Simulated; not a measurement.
# CH5FOSSi: molecular dynamics, part 2 of 2

The plan is to follow the molecule's vibrations and see whether its bonds hold. The start is relaxed first. Runs: 150 steps of 1 fs under a Nosé-Hoover thermostat, set from 300 K to 900 K by a schedule; 150 steps of 1 fs at constant energy, with velocities drawn for 500 K. SMILES of the start: OC[SiH](F)S.

RHF/6-31G*.

## Step 8: The output, continued: dynamics from the last frame of an earlier run

Output, continued, shortened:

```text
md step    75: t =    75.00 fs  T =   237.2 K  F+E_penalty+E_count = -24533.01016006 eV  E_kin = 0.245251 eV  conserved = -24532.76490927 eV  (21 SCF iters)
[...]
md step    94: t =    94.00 fs  T =   186.8 K  F+E_penalty+E_count = -24532.95389925 eV  E_kin = 0.193201 eV  conserved = -24532.76069828 eV  (22 SCF iters)
[...]
md step   113: t =   113.00 fs  T =   331.9 K  F+E_penalty+E_count = -24533.10395048 eV  E_kin = 0.343194 eV  conserved = -24532.76075636 eV  (21 SCF iters)
[...]
md step   132: t =   132.00 fs  T =   221.9 K  F+E_penalty+E_count = -24532.99262899 eV  E_kin = 0.229421 eV  conserved = -24532.76320802 eV  (22 SCF iters)
[...]
md step   149: t =   149.00 fs  T =   250.2 K  F+E_penalty+E_count = -24533.02060645 eV  E_kin = 0.258775 eV  conserved = -24532.76183148 eV  (22 SCF iters)
[...]
Atom 1 at     0.803726     0.055139     0.733306 Å, force     0.929928    -0.941800    -2.228429 eV/Å
Atom 2 at    -0.344365    -0.648793    -0.694792 Å, force     2.014017     0.218827     0.174277 eV/Å
Atom 3 at    -1.698058    -1.006897     0.028344 Å, force    -0.826387     0.084099     0.164076 eV/Å
Atom 4 at    -0.476803     0.662750    -2.407013 Å, force     0.032305     0.236199     0.736088 eV/Å
Atom 5 at    -0.359595     0.352762     2.175612 Å, force    -0.780612    -0.338280     0.728528 eV/Å
Atom 6 at     1.614624     0.685897     0.393015 Å, force     0.198313    -0.384933    -0.709004 eV/Å
Atom 7 at     1.284751    -0.779429     1.239628 Å, force    -0.061185    -0.155115     0.107990 eV/Å
Atom 8 at     0.205828    -1.928971    -1.195919 Å, force    -0.208494     0.229258    -0.093432 eV/Å
Atom 9 at    -0.182701     1.822139    -1.781462 Å, force    -0.226632    -0.539094    -0.231630 eV/Å
Dipole moment:     0.286242    -0.173662     0.290789 e Å
Checks for a lower state left out: stability, starts, cluster_reference, orbital_swaps, neighbouring_geometries, increment
```

It took 4.7 min on 1 thread of Arm Neoverse V1, shared host; peak memory 0.17 GiB.

## Step 9: The trajectory

The trajectory, every 6 steps (energies from step 0):

```csv
time (fs),T (K),potential energy change (meV/atom),total energy change (meV/atom)
0.0,500,0.0,0.00
6.0,291,22.5,0.90
12.0,411,9.4,0.14
18.0,248,26.7,0.66
24.0,296,21.1,0.06
30.0,290,22.3,0.55
36.0,281,22.8,0.11
42.0,293,22.0,0.60
48.0,228,28.5,0.43
54.0,237,27.8,0.67
60.0,224,28.8,0.26
66.0,246,26.9,0.69
72.0,269,24.4,0.50
78.0,190,32.9,0.82
84.0,298,21.3,0.44
90.0,237,27.9,0.76
96.0,260,25.3,0.56
102.0,326,18.5,0.55
108.0,305,20.5,0.33
114.0,353,15.6,0.42
120.0,261,25.2,0.45
126.0,269,24.2,0.40
132.0,222,29.2,0.46
138.0,225,28.8,0.41
144.0,291,21.9,0.31
150.0,281,22.9,0.20
```

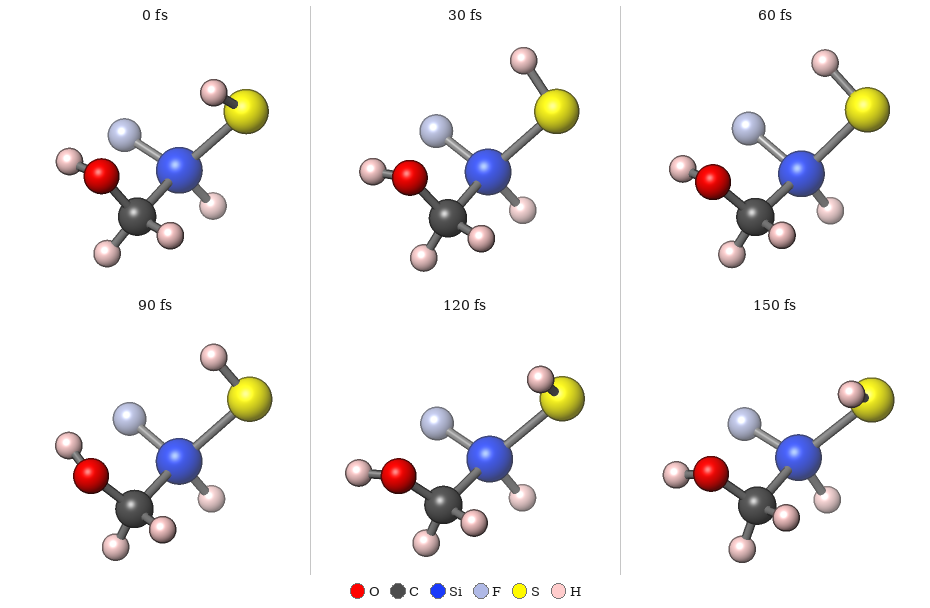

The system at six times, viewed from a free direction. Sticks join atoms within a bonding distance in each frame.

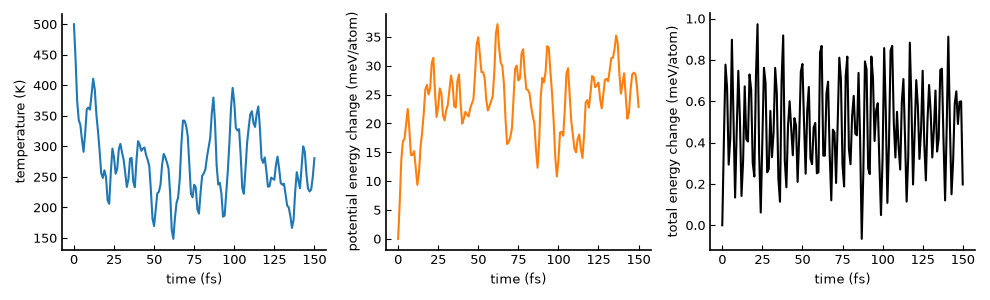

Time series of the run, each on its own scale.

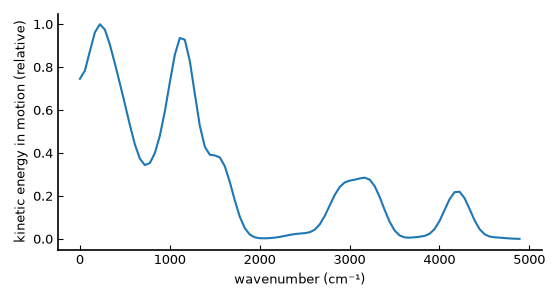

Power spectrum of the mass-weighted velocities; a run of 150 fs resolves no finer than about 440 cm⁻¹.

Maxima of the velocity power spectrum (cm⁻¹, relative height; resolution about 440 cm⁻¹): 220 (100), 1110 (94), 3170 (29), 4230 (22).

## Step 10: Positions and forces

Positions (Å) and forces (eV/Å):

```xyz
10
time_fs=19.0 T=261 dE=0.2503
O     0.052    0.975    1.339    0.222   -2.643    0.260
C     0.863   -0.115    0.690   -1.563    2.262    1.032
Si   -0.275   -0.684   -0.650   -1.158   -0.644   -1.054
F    -1.738   -0.991    0.006    1.253    0.410   -0.354
S    -0.453    0.713   -2.292    0.075   -0.569    0.424
H    -0.565    0.470    1.899    0.623    1.181   -0.595
H     1.732    0.389    0.325    0.475   -0.047   -0.207
H     1.136   -0.850    1.421    0.210   -0.281    0.255
H     0.179   -1.919   -1.306    0.041   -0.041    0.091
H    -1.353    1.494   -1.734   -0.178    0.373    0.149
10
time_fs=38.0 T=233 dE=0.2851
O     0.086    0.910    1.392    0.122    1.630   -0.113
C     0.803   -0.073    0.729    0.594    1.276   -1.242
Si   -0.271   -0.688   -0.680    1.367    0.046   -0.203
F    -1.683   -0.896   -0.043   -1.290   -0.395    0.519
S    -0.476    0.679   -2.279   -1.183    0.819   -0.274
H    -0.466    0.524    2.010   -1.451   -0.724    1.422
H     1.681    0.492    0.430    0.260   -0.737   -0.566
H     1.126   -0.837    1.377    0.408   -1.079    0.845
H     0.283   -1.938   -1.191   -0.095   -0.232   -0.239
H    -1.692    1.243   -1.948    1.268   -0.604   -0.148
10
time_fs=56.0 T=288 dE=0.2225
O     0.103    0.938    1.525   -0.260   -1.028   -0.260
C     0.800   -0.040    0.749    0.771    0.225   -0.298
Si   -0.222   -0.721   -0.723   -1.076    0.344    0.861
F    -1.708   -0.844   -0.061    0.823   -0.241   -0.380
S    -0.506    0.668   -2.306    1.263   -0.385   -0.662
H    -0.602    0.485    2.000    0.562    0.503   -0.468
H     1.763    0.407    0.413   -1.017   -0.216    0.298
H     1.083   -0.880    1.373    0.085   -0.126    0.228
H     0.173   -2.041   -1.270    0.155    0.312    0.301
H    -1.653    0.991   -1.825   -1.307    0.613    0.379
10
time_fs=75.0 T=237 dE=0.2747
O     0.128    0.912    1.603    0.524   -1.219   -1.109
C     0.816   -0.070    0.760   -0.039    0.257    0.668
Si   -0.233   -0.690   -0.676    0.502    0.814   -0.282
F    -1.688   -0.846   -0.103   -1.013   -0.499    0.504
S    -0.532    0.652   -2.354    0.212   -0.267    0.213
H    -0.783    0.629    1.745    0.927    0.070   -0.162
H     1.718    0.351    0.275   -0.624    0.399    0.841
H     1.210   -0.926    1.365   -0.620    0.793   -0.401
H     0.387   -1.942   -1.101   -0.145   -0.151   -0.361
H    -1.629    1.276   -1.914    0.276   -0.197    0.089
10
time_fs=94.0 T=187 dE=0.3310
O     0.164    0.841    1.597    1.061    3.104    1.531
C     0.822   -0.015    0.805    0.647   -3.329   -1.250
Si   -0.239   -0.594   -0.673   -0.773   -0.939   -0.170
F    -1.732   -0.912   -0.088    1.145    0.391    0.033
S    -0.528    0.609   -2.386   -0.758    1.357    0.603
H    -0.715    0.662    1.788   -1.671   -0.942    0.146
H     1.784    0.389    0.509   -0.244    0.404   -0.119
H     1.114   -0.963    1.342   -0.390    0.757   -0.341
H     0.261   -1.822   -1.304    0.232   -0.090    0.266
H    -1.313    1.554   -1.766    0.751   -0.713   -0.699
10
time_fs=112.0 T=338 dE=0.1733
O     0.148    0.891    1.663   -0.253   -1.073   -0.105
C     0.786   -0.055    0.769   -1.201    0.657    0.559
Si   -0.287   -0.592   -0.701    1.374   -0.584    0.403
F    -1.671   -0.940   -0.047   -1.101   -0.243    0.351
S    -0.524    0.613   -2.412    0.373   -1.056   -0.991
H    -0.559    0.466    2.180    1.097    0.372   -0.964
H     1.702    0.364    0.436    0.607    0.853   -0.238
H     1.117   -0.935    1.295   -0.268   -0.459    0.341
H     0.356   -1.828   -1.212   -0.324    0.220   -0.136
H    -0.737    1.779   -1.922   -0.304    1.314    0.781
10
time_fs=131.0 T=239 dE=0.2732
O     0.124    0.911    1.679    0.665   -1.595   -1.385
C     0.759   -0.010    0.732   -0.408    1.293    0.637
Si   -0.283   -0.637   -0.701   -1.724    0.381   -0.023
F    -1.696   -0.984    0.026    0.717    0.256   -0.645
S    -0.508    0.652   -2.453    0.398    0.503    1.516
H    -0.244    0.328    2.333   -0.255    0.469    0.077
H     1.669    0.422    0.386    0.480    0.696   -0.215
H     1.090   -0.869    1.260    0.149   -0.923    0.563
H     0.187   -1.879   -1.287    0.277   -0.293    0.023
H    -0.269    1.831   -1.807   -0.298   -0.787   -0.547
10
time_fs=150.0 T=281 dE=0.2288
O     0.130    0.869    1.576   -1.071    1.591    1.351
C     0.804    0.055    0.733    0.930   -0.942   -2.228
Si   -0.344   -0.649   -0.695    2.014    0.219    0.174
F    -1.698   -1.007    0.028   -0.826    0.084    0.164
S    -0.477    0.663   -2.407    0.032    0.236    0.736
H    -0.360    0.353    2.176   -0.781   -0.338    0.729
H     1.615    0.686    0.393    0.198   -0.385   -0.709
H     1.285   -0.779    1.240   -0.061   -0.155    0.108
H     0.206   -1.929   -1.196   -0.208    0.229   -0.093
H    -0.183    1.822   -1.782   -0.227   -0.539   -0.232
```

Reading of run 2. The temperature starts at 500 K and averages 269 K in the second half, where it ranges from 167 to 396 K. The total energy strays from its start by at most 0.97 meV/atom, 3.4 % of the mean kinetic energy, fair for a step of 1 fs. The bonds all hold.

## Step 11: Results

The summary covers parts 1 to 2.

| quantity | value |
| --- | --- |
| relaxation of the start | 7 moves, 0.436 eV lower |
| run 1: length | 150 steps of 1 fs |
| run 1: temperature, first and last step | 300 and 237 K |
| run 1: temperature, second half | mean 156 K, from 103 to 237 K |
| run 1: potential energy, second half | +16 meV/atom from this run's first step |
| run 1: largest change of the conserved energy | 0.53 meV/atom |
| run 1: bonds formed or broken | 0 |
| run 2: length | 150 steps of 1 fs |
| run 2: temperature, first and last step | 500 and 281 K |
| run 2: temperature, second half | mean 269 K, from 167 to 396 K |
| run 2: potential energy, second half | +24 meV/atom from this run's first step |
| run 2: largest change of the total energy | 0.97 meV/atom |
| run 2: bonds formed or broken | 0 |

In words: Mean temperatures of the second halves: 156 K, 269 K. No bond formed or broke in any run. A run of 150 fs with 10 atoms shows the motion but fixes no equilibrium value. The nuclei move classically, without zero-point motion, which matters most for hydrogen.
